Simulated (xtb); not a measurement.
**Run report: C2H6BrFSi, energy and gradient calculation**

C2H6BrFSi, computed with GFN2-xTB (xtb 6.7.1).

The geometry comes from this level: GFN2-xTB.

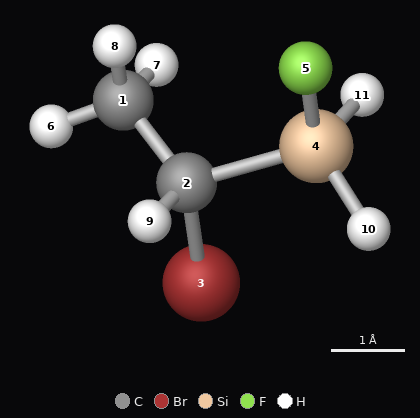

Fig. 1: The structure (ball-and-stick view, seen at a tilt; atoms are numbered from 1 in the order of the input).

### Input file (coord)
```
$coord angs
    -1.0415800    -0.8918300     0.4005300  C
     0.1384500     0.0262000     0.6457200  C
     1.6650400    -1.0284500     1.3435000  Br
     0.8030300     0.9165000    -0.9045000  Si
    -0.4098000     1.8277300    -1.4458700  F
    -1.3469800    -1.3987200     1.3155100  H
    -0.8001300    -1.6476400    -0.3451000  H
    -1.8805800    -0.3018000     0.0336300  H
    -0.0896000     0.7232700     1.4537400  H
     1.8766000     1.8250000    -0.5473900  H
     1.0855400    -0.0502700    -1.9497600  H
$end
```

Machine: 1 thread of Intel Xeon (Granite Rapids), 120 GiB of memory available, shared host.

Run as:
```bash
xtb coord --grad --gfn 2 > xtb.out 2> xtb.err
```

### The program's output
```
* xtb version 6.7.1
   ID    Z sym.   atoms
    1    6 C      1, 2
    2   35 Br     3
    3   14 Si     4
    4    9 F      5
    5    1 H      6-11

           -------------------------------------------------
          |                Calculation Setup                |
           -------------------------------------------------

          program call               : xtb coord --grad --gfn 2
          coordinate file            : coord
          omp threads                :                     1

           -------------------------------------------------
          |                 G F N 2 - x T B                 |
           -------------------------------------------------

      * Hamiltonian:
        H0-scaling (s, p, d)           1.850000    2.230000    2.230000
        zeta-weighting                 0.500000
      * Dispersion:
        s8                             2.700000
        a1                             0.520000
        a2                             5.000000
        s9                             5.000000
      * Repulsion:
        kExp                           1.500000    1.000000
        rExp                           1.000000
      * Coulomb:
        alpha                          2.000000
        third order                    shell-resolved
        anisotropic                    true
        a3                             3.000000
        a5                             4.000000
        cn-shift                       1.200000
        cn-exp                         4.000000
        max-rad                        5.000000

          ...................................................
          :                      SETUP                      :
          :.................................................:
          :  # basis functions                  38          :
          :  # atomic orbitals                  36          :
          :  # shells                           18          :
          :  # electrons                        32          :
          :  max. iterations                   250          :
          :  Hamiltonian                  GFN2-xTB          :
          :  restarted?                      false          :
          :  GBSA solvation                  false          :
          :  PC potential                    false          :
          :  electronic temp.          300.0000000     K    :
          :  accuracy                    1.0000000          :
          :  -> integral cutoff          0.2500000E+02      :
          :  -> integral neglect         0.1000000E-07      :
          :  -> SCF convergence          0.1000000E-05 Eh   :
          :  -> wf. convergence          0.1000000E-03 e    :
          :  Broyden damping             0.4000000          :
          :  net charge                          0          :
          :  unpaired electrons                  0          :
          ...................................................

 iter      E             dE          RMSdq      gap      omega  full diag
   1    -17.9927847 -0.179928E+02  0.637E+00    5.01       0.0  T
   2    -18.0714641 -0.786794E-01  0.364E+00    4.81       1.0  T
   3    -18.0757612 -0.429713E-02  0.185E+00    4.86       1.0  T
   4    -18.0785367 -0.277545E-02  0.107E+00    4.74       1.0  T
   5    -18.0786287 -0.919638E-04  0.374E-01    4.75       1.0  T
   6    -18.0790274 -0.398754E-03  0.248E-01    4.71       1.0  T
   7    -18.0790977 -0.702721E-04  0.168E-01    4.71       1.0  T
   8    -18.0791333 -0.355936E-04  0.125E-01    4.71       1.0  T
   9    -18.0791598 -0.264744E-04  0.457E-02    4.70       1.0  T
  10    -18.0791624 -0.264486E-05  0.208E-02    4.70       1.4  T
  11    -18.0791640 -0.160372E-05  0.609E-03    4.70       4.9  T
  12    -18.0791641 -0.530878E-07  0.254E-03    4.70      11.9  T
  13    -18.0791641 -0.950984E-08  0.163E-03    4.70      18.5  T
  14    -18.0791641 -0.480255E-08  0.531E-04    4.70      56.7  T
  15    -18.0791641 -0.195566E-09  0.207E-04    4.70     146.0  T

   *** convergence criteria satisfied after 15 iterations ***

         #    Occupation            Energy/Eh            Energy/eV
      -------------------------------------------------------------
         1        2.0000           -0.8731306             -23.7591
       ...           ...                  ...                  ...
        10        2.0000           -0.5090249             -13.8513
        11        2.0000           -0.4895475             -13.3213
        12        2.0000           -0.4654634             -12.6659
        13        2.0000           -0.4600393             -12.5183
        14        2.0000           -0.4411214             -12.0035
        15        2.0000           -0.4061540             -11.0520
        16        2.0000           -0.3990001             -10.8573 (HOMO)
        17                         -0.2262467              -6.1565 (LUMO)
        18                         -0.2050110              -5.5786
        19                         -0.1943574              -5.2887
        20                         -0.1762424              -4.7958
        21                         -0.0737389              -2.0065
       ...                                ...                  ...
        36                          0.9070196              24.6813
      -------------------------------------------------------------
                  HL-Gap            0.1727535 Eh            4.7009 eV
             Fermi-level           -0.3126234 Eh           -8.5069 eV

 SCC (total)                   0 d,  0 h,  0 min,  0.006 sec
 SCC setup                      ...        0 min,  0.000 sec (  0.957%)
 Dispersion                     ...        0 min,  0.000 sec (  0.577%)
 classical contributions        ...        0 min,  0.000 sec (  0.203%)
 integral evaluation            ...        0 min,  0.001 sec ( 13.963%)
 iterations                     ...        0 min,  0.003 sec ( 52.242%)
 molecular gradient             ...        0 min,  0.002 sec ( 30.830%)
 printout                       ...        0 min,  0.000 sec (  1.064%)

         :::::::::::::::::::::::::::::::::::::::::::::::::::::
         ::                     SUMMARY                     ::
         :::::::::::::::::::::::::::::::::::::::::::::::::::::
         :: total energy             -17.949913336602 Eh    ::
         :: gradient norm              0.000521371326 Eh/a0 ::
         :: HOMO-LUMO gap              4.700861043574 eV    ::
         ::.................................................::
         :: SCC energy               -18.079155275832 Eh    ::
         :: -> isotropic ES            0.033747977617 Eh    ::
         :: -> anisotropic ES          0.001059556223 Eh    ::
         :: -> anisotropic XC         -0.000398499488 Eh    ::
         :: -> dispersion             -0.007253027040 Eh    ::
         :: repulsion energy           0.129241939229 Eh    ::
         :: add. restraining           0.000000000000 Eh    ::
         :: total charge              -0.000000000000 e     ::
         :::::::::::::::::::::::::::::::::::::::::::::::::::::

           -------------------------------------------------
          |                Property Printout                |
           -------------------------------------------------

    * Orbital Energies and Occupations

         #    Occupation            Energy/Eh            Energy/eV
      -------------------------------------------------------------
         1        2.0000           -0.8731306             -23.7591
       ...           ...                  ...                  ...
         4        2.0000           -0.6289909             -17.1157
         5        2.0000           -0.5794351             -15.7672
         6        2.0000           -0.5329157             -14.5014
         7        2.0000           -0.5313390             -14.4585
         8        2.0000           -0.5299823             -14.4216
         9        2.0000           -0.5196027             -14.1391
        10        2.0000           -0.5090249             -13.8513
        11        2.0000           -0.4895475             -13.3213
        12        2.0000           -0.4654634             -12.6659
        13        2.0000           -0.4600393             -12.5183
        14        2.0000           -0.4411214             -12.0035
        15        2.0000           -0.4061540             -11.0520
        16        2.0000           -0.3990001             -10.8573 (HOMO)
        17                         -0.2262467              -6.1565 (LUMO)
        18                         -0.2050110              -5.5786
        19                         -0.1943574              -5.2887
        20                         -0.1762424              -4.7958
        21                         -0.0737389              -2.0065
        22                         -0.0399513              -1.0871
        23                          0.0375148               1.0208
        24                          0.0423312               1.1519
        25                          0.0505770               1.3763
        26                          0.0670305               1.8240
        27                          0.1172187               3.1897
       ...                                ...                  ...
        36                          0.9070196              24.6813
      -------------------------------------------------------------
                  HL-Gap            0.1727535 Eh            4.7009 eV
             Fermi-level           -0.3126234 Eh           -8.5069 eV

     #   Z          covCN         q      C6AA      α(0)
     1   6 C        3.826    -0.097    22.332     6.725
     2   6 C        3.685    -0.046    21.613     6.656
     3  35 Br       1.182    -0.226   191.375    22.305
     4  14 Si       3.637     0.565    96.076    18.800
     5   9 F        0.705    -0.271    12.010     4.092
     6   1 H        0.925     0.049     2.332     2.388
     7   1 H        0.925     0.044     2.402     2.423
     8   1 H        0.925     0.044     2.398     2.422
     9   1 H        0.926     0.041     2.438     2.442
    10   1 H        0.921    -0.052     4.138     3.181
    11   1 H        0.921    -0.049     4.067     3.154

 Mol. C6AA /au·bohr⁶  :       2145.620220
 Mol. C8AA /au·bohr⁸  :      84590.850193
 Mol. α(0) /au        :         74.587948

Wiberg/Mayer (AO) data.
largest (>0.10) Wiberg bond orders for each atom

 ---------------------------------------------------------------------------
     #   Z sym  total        # sym  WBO       # sym  WBO       # sym  WBO
 ---------------------------------------------------------------------------
     1   6 C    3.994 --     2 C    1.036     7 H    0.988     6 H    0.983
                             8 H    0.978
     2   6 C    3.915 --     1 C    1.036     9 H    0.979     3 Br   0.956
                             4 Si   0.842
     3  35 Br   1.012 --     2 C    0.956
     4  14 Si   3.739 --     5 F    1.094    11 H    0.891    10 H    0.889
                             2 C    0.842
     5   9 F    1.192 --     4 Si   1.094
     6   1 H    0.998 --     1 C    0.983
     7   1 H    0.998 --     1 C    0.988
     8   1 H    0.998 --     1 C    0.978
     9   1 H    0.998 --     2 C    0.979
    10   1 H    0.997 --     4 Si   0.889
    11   1 H    0.998 --     4 Si   0.891
 ---------------------------------------------------------------------------

Topologies differ in total number of bonds
Writing topology from bond orders to xtbtopo.mol

molecular dipole:
                 x           y           z       tot (Debye)
 q only:       -0.104       0.233      -0.486
   full:       -0.614       0.438      -0.492       2.290
molecular quadrupole (traceless):
                xx          xy          yy          xz          yz          zz
 q only:        0.875       4.890      -0.727      -5.177       3.318      -0.148
  q+dip:       -1.288       8.446       0.011      -8.508       7.579       1.276
   full:       -0.852       7.776      -0.260      -8.171       6.074       1.112

           -------------------------------------------------
          | TOTAL ENERGY              -17.949913336602 Eh   |
          | GRADIENT NORM               0.000521371326 Eh/α |
          | HOMO-LUMO GAP               4.700861043574 eV   |
           -------------------------------------------------

------------------------------------------------------------------------
------------------------------------------------------------------------
 total:
 *  cpu-time:     0 d,  0 h,  0 min,  0.013 sec
 * ratio c/w:     0.999 speedup
 SCF:
 *  cpu-time:     0 d,  0 h,  0 min,  0.006 sec
 * ratio c/w:     1.000 speedup
```

### Standard error
```
normal termination of xtb
```

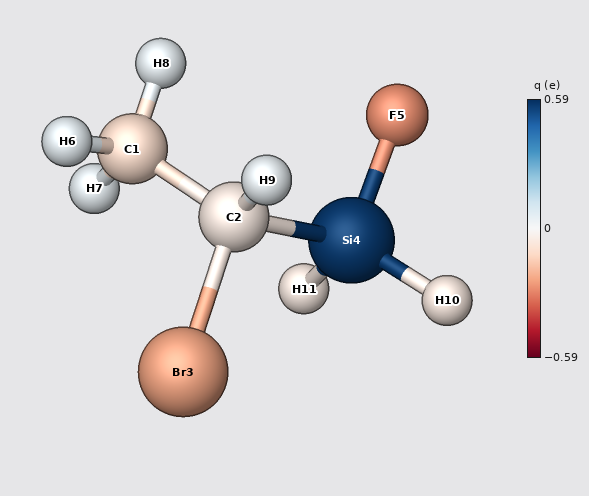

Fig. 2: Mulliken charges, as the colour of each atom (ball-and-stick view, seen at a tilt; atoms are numbered from 1 in the order of the input). By element: C −0.10 to −0.05, Br −0.23, Si +0.56, F −0.27 and H −0.05 to +0.05 e.

### Key numbers

```json
{"quantity": "outcome", "value": "converged"}
{"quantity": "electrons treated", "value": "32"}
{"quantity": "total energy", "value": "−17.949913 hartree"}
{"quantity": "dispersion energy", "value": "−0.007253 hartree"}
{"quantity": "basis functions", "value": "38"}
{"quantity": "largest force", "value": "0.015 eV/Å"}
{"quantity": "HOMO", "value": "−10.86 eV"}
{"quantity": "LUMO", "value": "−6.16 eV"}
{"quantity": "dipole moment", "value": "2.29 D"}
{"quantity": "peak memory", "value": "0.068 GiB"}
```
